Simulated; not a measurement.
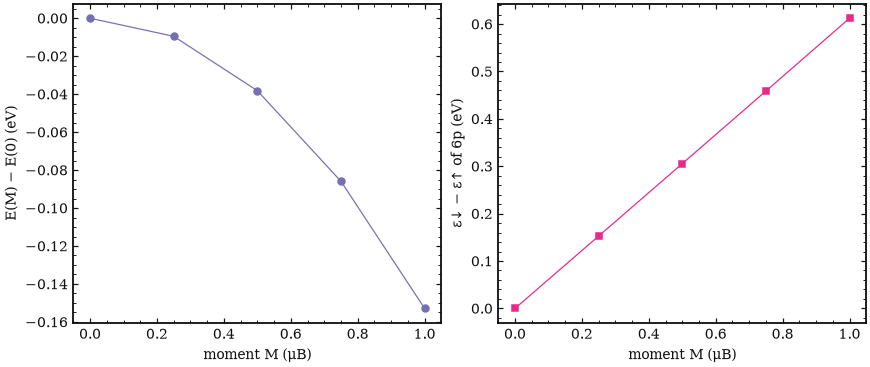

For At in [Xe] 4f14 5d10 6s2 6p5, the spin moment of the 6p shell is fixed at a series of values. All numbers are computed, not measured: non-relativistic Kohn-Sham, TPSS, spin-polarised, spherical densities, point nucleus (the in-house radial solver). The plot shows the energy and the exchange splitting.

Question: What is the spin-polarisation energy, and which exchange integral follows?

Answer: The energy falls with the moment, to −0.153 eV at M = 1 μB, the largest moment run; with one electron or hole in the shell the exact energy would hardly depend on M, so most of the fall is the functional's fractional-spin error. A fit E = −I M²/4 gives an exchange integral I of about 0.61 eV, and the exchange splitting grows nearly in proportion to M, to 0.612 eV (0.61 eV per μB).

Cost: 5 timed runs behind this took 0.23 s of wall time each, on one thread (processor not recorded).
